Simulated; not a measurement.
A series of calculations on C$_{2}$H$_{2}$ClF

Part 1: Relaxation

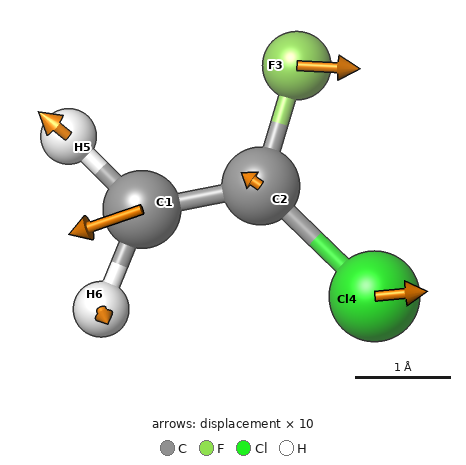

A relaxation of C2H2ClF (coarse preliminary run). The starting structure is drawn; orange arrows show the displacements, 10 times their true length. The two geometries are superimposed by the best rigid fit.

Style: ball-and-stick. Shown face on.

Method: RKS PBE-D4/def2-SVP. (force threshold 0.03 eV/Å; at most 250 steps)

Question: What happened in the run?

Answer: The atom that moves furthest after the best rigid fit is C1 (0.086 Å). Largest moves by element: C 0.086 Å, F 0.068 Å, Cl 0.057 Å, H 0.043 Å. Some distances before and after: C1–C2 1.275 → 1.339 Å, C2–Cl4 1.669 → 1.733 Å, C1–H6 1.134 → 1.096 Å, C2–F3 1.322 → 1.333 Å. Bond angles that change, for instance: H5–C1–H6 112.6° → 120.3°, F3–C2–Cl4 117.5° → 112.0°, C1–C2–F3 117.8° → 123.0°. The optimiser took 5 steps.

Part 2: Relaxation

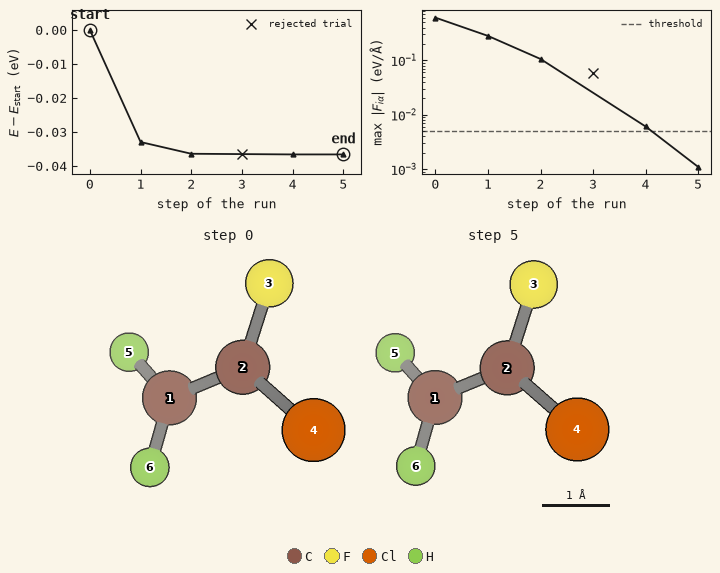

First and last geometry of a relaxation of C2H2ClF, with the history of the run. Style: ball-and-stick. Shown from a free direction.

Computed with an electronic-structure code, RKS PBE0-D4/def2-TZVP. Settings: force threshold 0.005 eV/Å; at most 200 steps.

Q: Did the run converge, and what did it change?

A: It converged. The energy falls by 0.037 eV in 4 accepted moves (5 points after the start). Largest force component: 0.61 eV/Å at the start, 0.0011 eV/Å at the end. The line search rejected the trial step at point 3 of the run, counted from 0. The atom that moves furthest after the best rigid fit is Cl4 (0.026 Å). Largest moves by element: Cl 0.026 Å, H 0.025 Å, F 0.021 Å, C 0.012 Å. Among the contacts that change: C2–Cl4 1.733 → 1.709 Å, C1–C2 1.339 → 1.318 Å, C1–H5 1.098 → 1.081 Å, C2–F3 1.333 → 1.324 Å. The run took of the order of 50 core-seconds on a shared host.

Part 3: A change

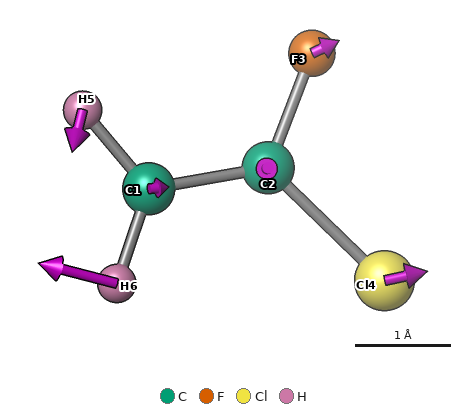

C2H2ClF. The purple arrows show how the atoms are displaced, magnified 20 times. The picture is a ball-and-stick view, seen at a tilt.

Method: RKS PBE-D4/def2-TZVPP.

### Describe the change and its computed effect.

All atoms are moved at random (σ = 0.04 Å) from the PBE0-D4/def2-TZVP minimum. The energy rises by 0.016 eV. The largest force is 1.5 eV/Å, on C1. The forces point partly back along the displacements (cosine −0.32). At other levels of theory the same distortion costs 0.022 eV (RKS r2SCAN-D4/def2-TZVPP), 0.026 eV (RKS PBE0-D4/def2-TZVPP), 0.020 eV (RKS wB97M-V/def2-TZVPP), 0.026 eV (RHF-CCSD(T), frozen core/def2-TZVPP). Among the bonded contacts that change: C2–Cl4 1.709 → 1.722 Å, C1–H6 1.079 → 1.091 Å, C1–C2 1.318 → 1.308 Å, C2–F3 1.324 → 1.334 Å. Among the angles between lasting bonds that change: H5–C1–H6 120.1° → 115.6°, C2–C1–H6 120.5° → 123.4°.

Part 4: A change

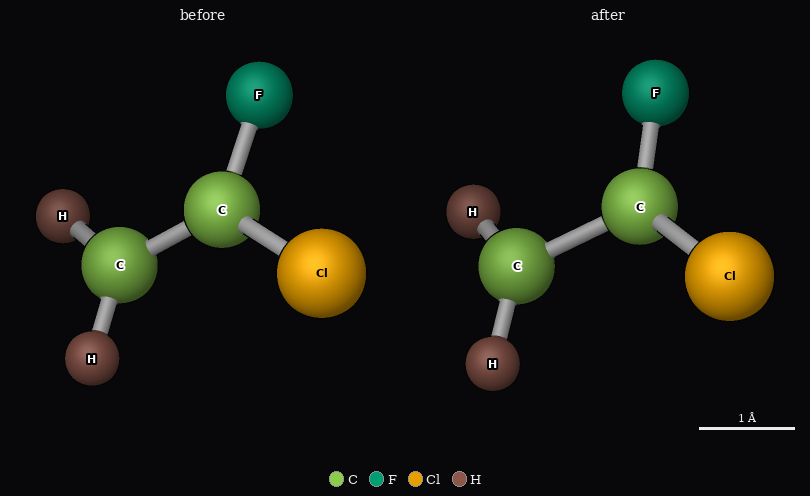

Left: C$_{2}$H$_{2}$ClF. Right: the same structure after one change, at the same scale. The picture is a ball-and-stick view, seen at a tilt.

Computed with an electronic-structure code, RKS PBE0-D4/def2-TZVPP.

Q: What was changed?

A: All atoms are moved at random (σ = 0.12 Å) from the PBE0-D4/def2-TZVP minimum.

Q: And its effect?

A: It costs 29.1 kcal/mol. The largest force is 8.9 eV/Å, on a C atom. The forces point partly back along the displacements (cosine −0.66). At other levels of theory the same distortion costs 25.7 kcal/mol (RKS PBE-D4/def2-TZVPP), 27.6 kcal/mol (RKS r2SCAN-D4/def2-TZVPP), 29.7 kcal/mol (RKS wB97M-V/def2-TZVPP), 25.8 kcal/mol (RHF-CCSD(T), frozen core/def2-TZVPP). Some distances before and after: C–C 1.318 → 1.505 Å, C–H 1.080 → 1.009 to 1.104 Å, C–Cl 1.709 → 1.780 Å, C–F 1.324 → 1.265 Å. Bond angles that change, for instance: F–C–Cl 111.8° → 123.0°, C–C–H 119.5° → 110.5°.
